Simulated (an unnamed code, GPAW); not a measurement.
# B/Ti(0001): work function by functional and basis

Aim: the work function of both faces of B/Ti(0001), and its spread over functionals and bases.

Calculated with GPAW 26.7.0 and the unnamed code; unnamed-code plane waves; slab in vacuum with a dipole correction, relaxation; PAW set soft_1, in the first sound run; inputs show where later runs differ.

### Step 1. Set-up

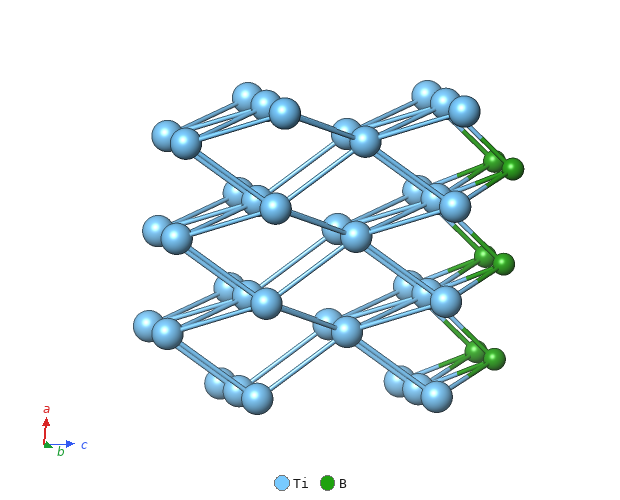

The starting structure, seen from the side, with the c axis across the page (titanium blue, boron green). 3×2×1 cells are drawn. Bonds to atoms that aren't drawn are left out. Some periodic images of atoms are drawn too.

The cell holds 5 atoms: 4 Ti and 1 B. Its edges and angles: a = 2.950 Å, b = 2.950 Å, c = 22.774 Å, α = 90.0°, β = 90.0°, γ = 60.0°. Vacuum lies along c.

### Step 2. Relaxing the atoms

The atoms are relaxed first, since the surface dipole, and with it the work function, follows the positions of the outer layers. The lowest 2 atoms are held at bulk positions and keep their forces.

File input.yaml:

```yaml
crystal:
  lattice:
    - [2.95, 0.0, 0.0]
    - [1.475, 2.5547749412, 0.0]
    - [0.0, 0.0, 22.7741168345]
  atoms:
    - { symbol: Ti, position: [0.6666666667, 0.6666666667, 0.3073664744] }
    - { symbol: Ti, position: [0.0, 0.0, 0.4102156877] }
    - { symbol: Ti, position: [0.6666666667, 0.6666666667, 0.513064901] }
    - { symbol: Ti, position: [0.0, 0.0, 0.6159141143] }
    - { symbol: B, position: [0.3333333333, 0.3333333333, 0.6926335256] }
kpoints:
  mp_grid: { grid: [12, 12, 1] }
hamiltonian:
  xc: pbe
  pseudopotentials: { kind: paw, paw: { folder: soft_1 } }
scf:
  occupations: { method: fermi_dirac, width: 0.1 }
efield:
  axis: 3
  dipole_correction: true
  ramp_width: 0.05
relax:
  f_tol: 0.02
  max_steps: 60
  constraints: [{ sites: [0, 1] }]
output:
  write_potential: true
  write_density: true
  volumetric_format: npy
```

Command:

```sh
$ dft run input.yaml --threads 4 --pin off --max-ram 8192MiB --backend cpu --events-out ev --progress --plain --runs-dir out
```

Numbers of over 12 decimals in the logs are rounded to 6 here.

The program printed:

```text
Engine: dft, aarch64-unknown-linux-gnu
Pseudopotentials: kind: paw
Pseudopotential: Ti, paw, valence charge 12, recommended cutoff 420 eV (normal), soft_1/Ti.paw
Pseudopotential: B, paw, valence charge 3, recommended cutoff 420 eV (normal), soft_1/B.paw
Functional definition: PBE
  parameter kappa = 0.804
  parameter beta = 0.066725
  exchange = pbe_x(kappa = kappa, mu = beta*pi^2/3)
  correlation = pbe_c(beta = beta)
Crystal: 5 atoms, lattice volume = 171.639 Å³
Basis set: ecut = 420 eV, 3293 PW (Γ), exchange–correlation on 40×40×320 points (8 copies of the dense FFT grid, shifted against one another)
Bands: 31, of which v1, the nominal top of the filled ones, is band 26 counted from 1 (25 counted from 0)
Symmetry: 6 space group operations
Space group: P3m1 (ITA 156), of the structure as read, at distance tolerance 5.6e-5 Å
k-points: 19 of 144 (time reversal used)
Non-local potential: Ti, projectors of the file, l = 0: 3, l = 1: 2, l = 2: 3, l = 3: 1
Non-local potential: B, projectors of the file, l = 0: 2, l = 1: 2, l = 2: 1
PAW form: soft (Blöchl's): semilocal exchange-correlation on the pseudo side does not see the compensation charge
PAW one-centre angular grid: Ti, 590 points (default); XC on 64 Gauss nodes
PAW one-centre angular grid: B, 110 points (default); XC on 64 Gauss nodes
Initial density: superposition of atomic densities (neutral atoms: chi_scale 0, normalization atom)
Initial wavefunctions: pseudopotential atomic-orbital guess
Functional: x = pbe(κ = 0.804, μ = 0.219515), c = pbe(β = 0.066725)
SCF iter   1: F=—  HF=-10154.023168 eV  |F-HF|=—  |Δ(HF+E_count)|=         —  Δρ=5.33e-2  dr2=6.44e1  ethr=3.10e-3  p=-0.000 e·Å  D=-1.14e-6 V/Å  ΔV_dip=0.00 eV  dr2_dipole=6.74e0  V_vac-E_F(+/−)=8.00/8.00 eV  ⟨swp⟩=8.8  Hψ=2889  notcnv=0
efield: sawtooth ramp at fractional position 0.9750 (placed from the atoms, in the widest stretch of the axis that holds none; the zero of the levels goes with the place), width 0.0500; the density the first Hamiltonian is built on has a dipole p = -0.000 e·Å; the dipole correction subtracts the counter field D = -1.14e-6 V/Å, which shifts the + side's vacuum level by +0.00 eV against the − side's; the planar-averaged density in the ramp window peaks in size at 2.9e-6 e/Å³
preconditioner: auto → LDOS  [metal: Δε(μ)=0.065 eV  Ē_g=2.990 eV  σ=0.100 eV  W_gap=0.16  n_scr=16 (ndim 8)  ℏωp=12.4 eV  f_vac=0.448  D(μ)=5.45/eV (n_scr^D=16)  β→1.0]
SCF iter   2: F=—  HF=-10156.040931 eV  |F-HF|=—  |Δ(HF+E_count)|=    2.02e0  Δρ=9.34e-2  dr2=2.73e2  ethr=3.10e-3  p=-0.191 e·Å  D=-2.02e-1 V/Å  ΔV_dip=4.59 eV  dr2_dipole=1.30e2  V_vac-E_F(+/−)=4.31/-0.29 eV  ⟨swp⟩=6.6  Hψ=5685  notcnv=0  recentre
automatic band count: the SCF goes on with 36 bands, as 31 were too few: the levels above may hold too much charge
SCF iter   3: F=—  HF=-10151.386909 eV  |F-HF|=—  |Δ(HF+E_count)|=    4.65e0  Δρ=2.51e-2  dr2=1.59e1  ethr=3.10e-3  p=-0.041 e·Å  D=-4.30e-2 V/Å  ΔV_dip=0.98 eV  dr2_dipole=2.38e0  V_vac-E_F(+/−)=6.75/5.78 eV  ⟨swp⟩=4.3  Hψ=1899  notcnv=0
SCF iter   4: F=—  HF=-10151.021671 eV  |F-HF|=—  |Δ(HF+E_count)|=   3.65e-1  Δρ=1.14e-2  dr2=2.79e0  ethr=3.10e-3  p=-0.031 e·Å  D=-3.32e-2 V/Å  ΔV_dip=0.76 eV  dr2_dipole=1.46e0  V_vac-E_F(+/−)=5.47/4.72 eV  ⟨swp⟩=2.9  Hψ=1334  notcnv=0
SCF iter   5: F=—  HF=-10150.991868 eV  |F-HF|=—  |Δ(HF+E_count)|=   2.98e-2  Δρ=6.49e-3  dr2=1.07e0  ethr=3.10e-3  p=-0.047 e·Å  D=-4.93e-2 V/Å  ΔV_dip=1.12 eV  dr2_dipole=5.56e-1  V_vac-E_F(+/−)=5.33/4.21 eV  ⟨swp⟩=2.0  Hψ=851  notcnv=0
SCF iter   6: F=—  HF=-10150.981561 eV  |F-HF|=—  |Δ(HF+E_count)|=   1.03e-2  Δρ=1.06e-3  dr2=4.65e-3  ethr=2.09e-3  p=-0.044 e·Å  D=-4.69e-2 V/Å  ΔV_dip=1.07 eV  dr2_dipole=1.87e-3  V_vac-E_F(+/−)=5.28/4.21 eV  ⟨swp⟩=1.0  Hψ=684  notcnv=0
SCF iter   7: F=—  HF=-10150.981750 eV  |F-HF|=—  |Δ(HF+E_count)|=   1.89e-4  Δρ=4.23e-4  dr2=8.99e-4  ethr=9.12e-6  p=-0.038 e·Å  D=-4.04e-2 V/Å  ΔV_dip=0.92 eV  dr2_dipole=2.13e-4  V_vac-E_F(+/−)=5.30/4.38 eV  ⟨swp⟩=2.2  Hψ=920  notcnv=0
SCF iter   8: F=—  HF=-10150.982042 eV  |F-HF|=—  |Δ(HF+E_count)|=   2.92e-4  Δρ=1.60e-4  dr2=1.50e-4  ethr=1.76e-6  p=-0.036 e·Å  D=-3.79e-2 V/Å  ΔV_dip=0.86 eV  dr2_dipole=6.28e-5  V_vac-E_F(+/−)=5.29/4.43 eV  ⟨swp⟩=2.0  Hψ=826  notcnv=0
SCF iter   9: F=—  HF=-10150.982069 eV  |F-HF|=—  |Δ(HF+E_count)|=   2.72e-5  Δρ=8.30e-5  dr2=2.61e-5  ethr=2.94e-7  p=-0.036 e·Å  D=-3.75e-2 V/Å  ΔV_dip=0.85 eV  dr2_dipole=1.15e-5  V_vac-E_F(+/−)=5.29/4.43 eV  ⟨swp⟩=2.1  Hψ=877  notcnv=0
SCF iter  10: F=-10150.982072 eV  HF=-10150.982074 eV  |F-HF|=2.54e-6  |Δ(HF+E_count)|=   5.33e-6  Δρ=3.18e-5  dr2=4.05e-6  ethr=1.96e-8  p=-0.036 e·Å  D=-3.82e-2 V/Å  ΔV_dip=0.87 eV  dr2_dipole=9.44e-8  V_vac-E_F(+/−)=5.29/4.42 eV  ⟨swp⟩=12.3  Hψ=6056  notcnv=0
SCF 1 converged in 10 iterations: F = -10150.982072 eV  dr2 = 4.05e-6
  greatest PAW one-centre occupation: 0.999 electrons in one spin orbital (limit 2), on the Ti atom at site 2 (counted from 0), in its partial waves of l = 0
relax step   1: F+E_penalty+E_count = -10150.98207156 eV  Δ(F+E_penalty+E_count) = +0.000e0 eV  max|allowed force component| = 1.438e0 eV/Å  Δτ_max = 0.0000 Å  (10 SCF iters, dr2 threshold 1.00e-5 eV, accepted)
Bands: 36, of which v1, the nominal top of the filled ones, is band 26 counted from 1 (25 counted from 0)
Initial density: handed on by an earlier stage of this run
Initial wavefunctions: those handed on with the density
SCF iter   1: F=—  HF=-10151.400583 eV  |F-HF|=—  |Δ(HF+E_count)|=         —  Δρ=2.00e-2  dr2=1.09e1  ethr=3.10e-3  p=-0.036 e·Å  D=-3.82e-2 V/Å  ΔV_dip=0.87 eV  dr2_dipole=5.12e0  V_vac-E_F(+/−)=5.37/4.50 eV  ⟨swp⟩=4.9  Hψ=1758  notcnv=0
efield: sawtooth ramp at fractional position 0.9708 (placed anew in the vacuum of the place that an earlier solve handed on: the zero of the levels moves with the ramp), width 0.0500; the density the first Hamiltonian is built on has a dipole p = -0.036 e·Å; the dipole correction subtracts the counter field D = -3.82e-2 V/Å, which shifts the + side's vacuum level by +0.87 eV against the − side's; the planar-averaged density in the ramp window peaks in size at 8.2e-6 e/Å³
preconditioner: auto → LDOS  [metal: Δε(μ)=0.058 eV  Ē_g=3.393 eV  σ=0.100 eV  W_gap=0.14  n_scr=16 (ndim 8)  ℏωp=12.4 eV  f_vac=0.463  D(μ)=7.08/eV (n_scr^D=72)  β→1.0]
SCF iter   2: F=—  HF=-10151.199140 eV  |F-HF|=—  |Δ(HF+E_count)|=   2.01e-1  Δρ=5.07e-3  dr2=4.19e-1  ethr=3.10e-3  p=-0.031 e·Å  D=-3.28e-2 V/Å  ΔV_dip=0.75 eV  dr2_dipole=2.40e-1  V_vac-E_F(+/−)=5.17/4.42 eV  ⟨swp⟩=2.0  Hψ=1004  notcnv=0
[...]
SCF 2 converged in 6 iterations: F = -10151.192946 eV  dr2 = 3.88e-6
relax step   2: F+E_penalty+E_count = -10151.19294599 eV  Δ(F+E_penalty+E_count) = -2.109e-1 eV  max|allowed force component| = 1.920e-1 eV/Å  Δτ_max = 0.1906 Å  (6 SCF iters, dr2 threshold 1.00e-4 eV, accepted)
iter 1 solved again at ethr=2.47e-3 eV; its pass at ethr=3.10e-3 eV (dr2=1.26e0 eV) is discarded
SCF iter   1: F=—  HF=-10151.223894 eV  |F-HF|=—  |Δ(HF+E_count)|=         —  Δρ=7.26e-3  dr2=1.21e0  ethr=2.47e-3  p=-0.038 e·Å  D=-3.98e-2 V/Å  ΔV_dip=0.91 eV  dr2_dipole=3.26e-1  V_vac-E_F(+/−)=5.31/4.41 eV  ⟨swp⟩=1.0  Hψ=2311  notcnv=0
efield: sawtooth ramp at fractional position 0.9708 (handed on by an earlier solve), width 0.0500; the density the first Hamiltonian is built on has a dipole p = -0.038 e·Å; the dipole correction subtracts the counter field D = -3.98e-2 V/Å, which shifts the + side's vacuum level by +0.91 eV against the − side's; the planar-averaged density in the ramp window peaks in size at 5.6e-6 e/Å³
preconditioner: auto → LDOS  [metal: Δε(μ)=0.027 eV  Ē_g=3.332 eV  σ=0.100 eV  W_gap=0.07  n_scr=16 (ndim 8)  ℏωp=12.4 eV  f_vac=0.466  D(μ)=7.11/eV (n_scr^D=72)  β→1.0]
SCF iter   2: F=—  HF=-10151.199057 eV  |F-HF|=—  |Δ(HF+E_count)|=   2.48e-2  Δρ=2.48e-3  dr2=3.10e-2  ethr=2.37e-3  p=-0.038 e·Å  D=-3.95e-2 V/Å  ΔV_dip=0.90 eV  dr2_dipole=1.06e-3  V_vac-E_F(+/−)=5.30/4.40 eV  ⟨swp⟩=1.0  Hψ=684  notcnv=0
SCF iter   3: F=—  HF=-10151.197995 eV  |F-HF|=—  |Δ(HF+E_count)|=   1.06e-3  Δρ=1.12e-3  dr2=6.46e-3  ethr=6.07e-5  p=-0.037 e·Å  D=-3.94e-2 V/Å  ΔV_dip=0.90 eV  dr2_dipole=2.96e-5  V_vac-E_F(+/−)=5.30/4.40 eV  ⟨swp⟩=2.2  Hψ=1007  notcnv=0
SCF iter   4: F=—  HF=-10151.196939 eV  |F-HF|=—  |Δ(HF+E_count)|=   1.06e-3  Δρ=1.96e-4  dr2=3.02e-4  ethr=1.27e-5  p=-0.037 e·Å  D=-3.93e-2 V/Å  ΔV_dip=0.90 eV  dr2_dipole=2.05e-5  V_vac-E_F(+/−)=5.30/4.40 eV  ⟨swp⟩=2.2  Hψ=962  notcnv=0
SCF iter   5: F=—  HF=-10151.196930 eV  |F-HF|=—  |Δ(HF+E_count)|=   8.86e-6  Δρ=5.52e-5  dr2=1.80e-5  ethr=5.92e-7  p=-0.037 e·Å  D=-3.94e-2 V/Å  ΔV_dip=0.90 eV  dr2_dipole=3.85e-6  V_vac-E_F(+/−)=5.30/4.40 eV  ⟨swp⟩=1.9  Hψ=863  notcnv=0
SCF iter   6: F=-10151.196931 eV  HF=-10151.196931 eV  |F-HF|=2.97e-7  |Δ(HF+E_count)|=   1.03e-6  Δρ=1.68e-5  dr2=5.50e-7  ethr=4.52e-9  p=-0.037 e·Å  D=-3.94e-2 V/Å  ΔV_dip=0.90 eV  dr2_dipole=6.63e-9  V_vac-E_F(+/−)=5.30/4.40 eV  ⟨swp⟩=11.2  Hψ=5725  notcnv=0
SCF 3 converged in 6 iterations: F = -10151.196931 eV  dr2 = 5.50e-7
relax step   3: F+E_penalty+E_count = -10151.19693115 eV  Δ(F+E_penalty+E_count) = -3.985e-3 eV  max|allowed force component| = 1.030e-1 eV/Å  Δτ_max = 0.0771 Å  (6 SCF iters, dr2 threshold 2.30e-6 eV, accepted)
[...]
relax step   4: F+E_penalty+E_count = -10151.19810595 eV  Δ(F+E_penalty+E_count) = -1.175e-3 eV  max|allowed force component| = 7.510e-3 eV/Å  Δτ_max = 0.0233 Å  (6 SCF iters, dr2 threshold 6.63e-7 eV, accepted)
iter 1 solved again at ethr=1.01e-10 eV; its pass at ethr=3.10e-3 eV (dr2=5.16e-8 eV) is discarded
SCF iter   1: F=—  HF=-10151.198099 eV  |F-HF|=—  |Δ(HF+E_count)|=         —  Δρ=5.07e-6  dr2=5.20e-8  ethr=1.01e-10  p=-0.037 e·Å  D=-3.93e-2 V/Å  ΔV_dip=0.89 eV  dr2_dipole=1.36e-8  V_vac-E_F(+/−)=5.30/4.40 eV  ⟨swp⟩=1.0  Hψ=1824  notcnv=0
efield: sawtooth ramp at fractional position 0.9708 (handed on by an earlier solve), width 0.0500; the density the first Hamiltonian is built on has a dipole p = -0.037 e·Å; the dipole correction subtracts the counter field D = -3.93e-2 V/Å, which shifts the + side's vacuum level by +0.89 eV against the − side's; the planar-averaged density in the ramp window peaks in size at 5.5e-6 e/Å³
preconditioner: auto → LDOS  [metal: Δε(μ)=0.036 eV  Ē_g=3.331 eV  σ=0.100 eV  W_gap=0.09  n_scr=16 (ndim 8)  ℏωp=12.4 eV  f_vac=0.465  D(μ)=6.96/eV (n_scr^D=72)  β→1.0]
SCF iter   2: F=-10151.198106 eV  HF=-10151.198106 eV  |F-HF|=3.84e-9  |Δ(HF+E_count)|=   6.60e-6  Δρ=1.79e-6  dr2=1.09e-8  ethr=1.01e-10  p=-0.037 e·Å  D=-3.93e-2 V/Å  ΔV_dip=0.89 eV  dr2_dipole=1.50e-9  V_vac-E_F(+/−)=5.30/4.40 eV  ⟨swp⟩=9.2  Hψ=4094  notcnv=0
SCF 5 converged in 2 iterations: F = -10151.198106 eV  dr2 = 1.09e-8
relax step   5: F+E_penalty+E_count = -10151.19810598 eV  Δ(F+E_penalty+E_count) = -3.246e-8 eV  max|allowed force component| = 7.699e-3 eV/Å  Δτ_max = 0.0000 Å  (2 SCF iters, accepted)
NSCF: frozen V_eff on 19 k-points
the band table was solved once a step of the walk had ended and its energy, with any forces and stress, was formed, with the checks that follow a solve (3191 applications of the Hamiltonian). They found nothing against the state; the energy, forces and stress were not computed again (output.eigenvalues in the input reference)
WARN: The output density's exchange-correlation potential varies sharply where the density is thin. Do not read a vacuum level from v_tot or v_xc, or from such a field of the output density. On a cell that repeats whose density bears no net charge and no dipole along the vacuum's axis use v_es (v_loc + v_h of the components); under efield.dipole_correction with no amplitude use v_es + v_field, which holds any externa [...]
SCF converged after 2 iterations
Free energy (F): -10151.198106 eV
Harris-Foulkes:  -10151.198106 eV  (|F-HF|=3.84e-9)
Internal energy: -10150.964600 eV  (E = F + TS)
E sigma→0 (E₀):  -10151.081353 eV
Entropy (-TS):   -0.233505 eV (-46.701 meV/atom)
Fermi energy:    3.161134 eV
Dipole field:    D = -0.039321 V/Å  (p = -0.037297 e·Å, saw-weighted, corrected)
Work function:   Φ+ = 5.2978 eV   Φ− = 4.4023 eV
Levels:          The Fermi level and band energies are counted from a zero that moves with the ramp; work functions are not
--- Per-component energies (eV) ---
  E_band       = -1119.201496
  E_kinetic    = 1159.958598
  E_local      = -41664.320134  (includes V_loc(G=0)·N_el)
  E_nonlocal   = 253.073374
  E_hartree    = 20221.726548
  E_xc         = -491.975426
  E_vxc        = -613.107375  (∫ρ·V_xc dr)
  E_paw        = -4246.278206  (= ΣΔE_a)
  E_vpaw       = -697.309596  (= ΣTr[D̂ρ^β])
  E_aug_tail   = -0.000320  (compensation charges beyond the density's cutoff)
  E_efield     = 0.000733  (sawtooth field / dipole correction)
  E_vefield    = -0.941951  (∫n·V_field dr)
  E_ewald      = 14616.850233
  E_smearing   = -0.233505  (= −TS)
  E_closure    = 0.000000  (closes the sum)
  Σ components = -10151.198106   (vs F -10151.198106, Δ=0.00e0)
--- Forces (eV/Å), atoms counted from 1 ---
  atom   1  Ti    -0.00000000     0.00000000     0.52436382
  atom   2  Ti    -0.00000000    -0.00000000    -0.52964139
  atom   3  Ti     0.00000000     0.00000000    -0.00099862
  atom   4  Ti     0.00000000    -0.00000000     0.00769925
  atom   5  B     -0.00000000     0.00000000    -0.00140890
  max |Σ_I F_I| component: 1.42e-5 eV/Å
--- Band table (eV; the first three rows and the last of 19) ---
  k-point 0: bands = [... 22 lower, 3.1858, 3.6338, 3.7274, 3.7274, 3.8419, 3.9326, 3.9326, 3.9622, ... 6 higher]
  k-point 1: bands = [... 22 lower, 3.1204, 3.3846, 3.5442, 3.7074, 3.8189, 3.8797, 4.0405, 4.0442, ... 6 higher]
  k-point 2: bands = [... 22 lower, 2.8594, 2.9828, 3.3038, 3.3949, 3.6911, 4.0231, 4.0335, 4.1797, ... 6 higher]
  k-point 18: bands = [... 22 lower, 2.0475, 2.0940, 2.5152, 3.0325, 3.2576, 3.2712, 3.3140, 3.4798, ... 6 higher]
--- Relaxed structure (5 steps of the walk, 5 accepted, 0 SCFs on fresh bases) ---
  F+E_penalty+E_count = -10151.19810598 eV   max|allowed force component| = 7.699e-3 eV/Å
  atoms:
    - { symbol: Ti, position: [0.666667, 0.666667, 0.3073664744] }
    - { symbol: Ti, position: [-1.850371707762447e-17, -1.850371707762447e-17, 0.410216] }
    - { symbol: Ti, position: [0.666667, 0.666667, 0.512272] }
    - { symbol: Ti, position: [-1.894984637645695e-17, -1.7611458479959517e-17, 0.618619] }
    - { symbol: B, position: [0.333333, 0.333333, 0.683786] }
```

Wall time 18 s (4 threads of Arm Neoverse V1, shared host); peak memory 0.5 GiB; 56 s of CPU time.

The steps of the relaxation:

```
step  energy less that of the first step (eV)  largest force component (eV/Å)
   1                                   0.0000                          1.4381
   2                                  -0.2109                          0.1920
   3                                  -0.2149                          0.1030
   4                                  -0.2160                          0.0075
   5                                  -0.2160                          0.0077
```

Forces are held to the 6 operations that the run works with; a distortion that breaks them can't arise in this run.

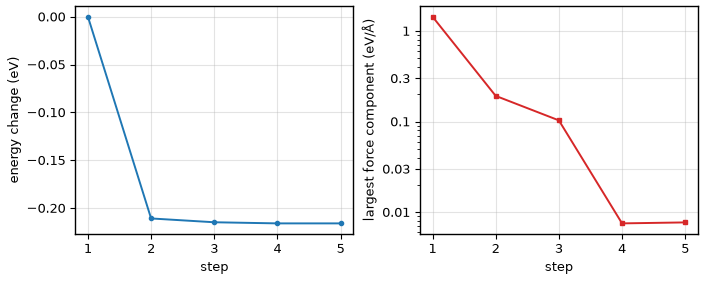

Energy and largest force along the relaxation.

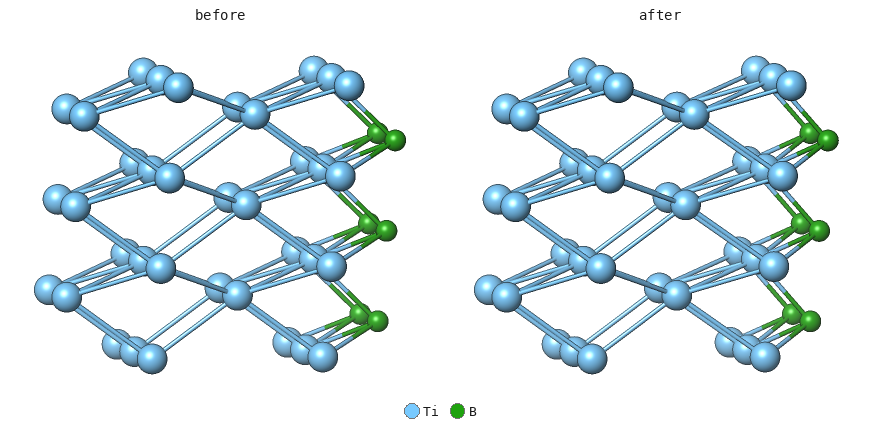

Before and after, at one scale. Bonds to atoms that aren't drawn are left out.

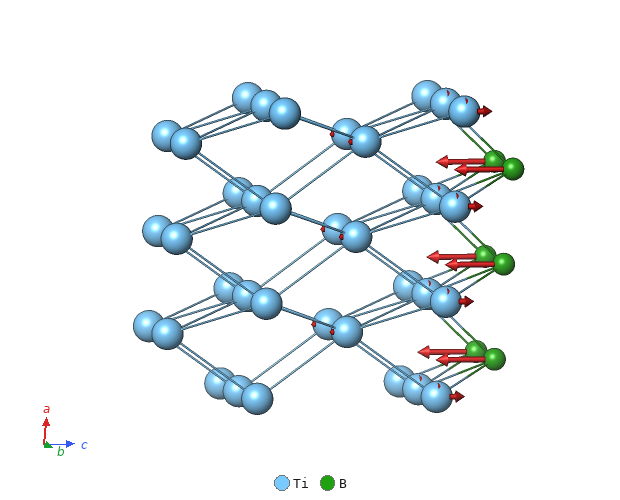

Displacements in the relaxation, exaggerated; the longest in the cell stands for 0.20 Å. Bonds to atoms that aren't drawn are left out. 3×2×1 cells are drawn. Some periodic images of atoms are drawn too.

The atoms that moved most (Å):

```
atom     dx     dy      dz  length
  B5  0.000  0.000  -0.201   0.201
 Ti4  0.000  0.000   0.062   0.062
 Ti3  0.000  0.000  -0.018   0.018
```

The relaxed structure:

```
Ti B
1.0
     2.95000    0.00000    0.00000
     1.47500    2.55477    0.00000
     0.00000    0.00000   22.77412
Ti B
4 1
Direct
  0.66667 0.66667 0.30737
  0.00000 0.00000 0.41022
  0.66667 0.66667 0.51227
  0.00000 0.00000 0.61862
  0.33333 0.33333 0.68379
```

Numbers from this step:

| Item | Value |
| --- | --- |
| free energy | -10151.1981 eV |
| smearing term TS | 0.2335 eV |
| symmetry operations | 6 |
| upper work function | 5.298 eV |
| lower work function | 4.402 eV |
| dipole along the normal | -0.03730 e·Å |
| dipole field | -0.03932 V/Å |
| vacuum level above | 8.459 eV |
| vacuum level below | 7.563 eV |

The electrostatic potential energy of an electron (with the applied field's), less the Fermi level, planar mean oscillates, so the rows of the table below give means over windows of 2.28 Å about each position, cut where the curve ends. Its maxima inside the range that stand out by 2 % of the span (Å: eV): 8.1: -0.218, 10.5: -0.452, 12.8: 0.0744, 15.1: -4.57, 20.9: 5.30. Its minima: 7.0: -14.1, 9.4: -13.8, 11.7: -13.8, 14.1: -13.6, 15.5: -6.43.

Electrostatic potential energy of an electron (with the applied field's), less the Fermi level, planar mean against z; means over each step:

```
z (Å)  electrostatic potential energy of an electron (with the applied field's), less the Fermi level, planar mean (eV)
 1.14                                                                                                              4.44
 3.42                                                                                                              4.35
 5.70                                                                                                             -1.18
 7.98                                                                                                             -7.09
10.26                                                                                                             -7.29
12.54                                                                                                             -6.63
14.82                                                                                                             -8.32
17.10                                                                                                              3.90
19.38                                                                                                              5.30
21.66                                                                                                              5.25
```

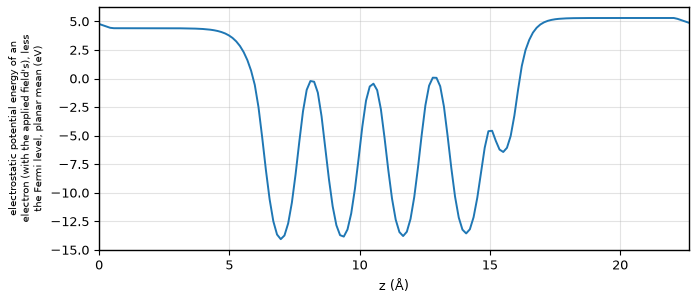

Electrostatic potential energy of an electron (with the applied field's), less the Fermi level, planar mean, plotted against z.

(Part 1 of 3 ends here.)

[Logs are printed without paths, hosts, clocks, repeated set-up lines and the standing remarks that a program may print on its own settings, such as how far it seeks lower states.]

[Hosts, paths, dates, database ids (printed as entryN), source tags and the programs' standing remarks are cut or masked in the printed files.]
